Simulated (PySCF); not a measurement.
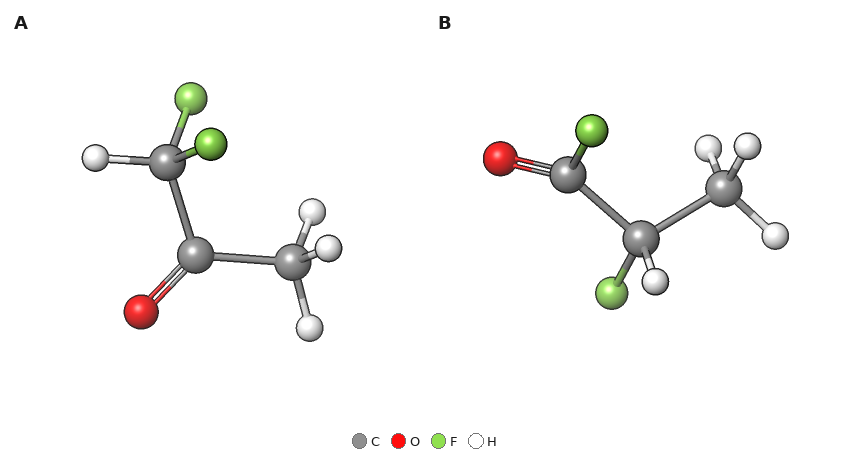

2 stationary structures of one formula. Geometries: GFN2-xTB. Electronic energies: PBE0/pcSseg-1 (PySCF 2.14.0), without zero-point energy. No frequency run is at hand to confirm each as a minimum. Each is one conformer, not always the lowest.

Question: How are they related?

Answer: They are constitutional isomers of C3H4F2O: A `CC(=O)C(F)F`, B `C[C@H](F)C(=O)F`.

Question: Which structure is the most stable?

Answer: B is lowest; A lies 9.5 kcal/mol above it.

Run times: of two timed runs behind this (PBE0/pcSseg-1 NMR shielding; inputs of 10 atoms), the shorter took 8.4 s of wall time and the longer 9 s, on one thread of Arm Neoverse V1. The hosts were shared, so the times are rough.
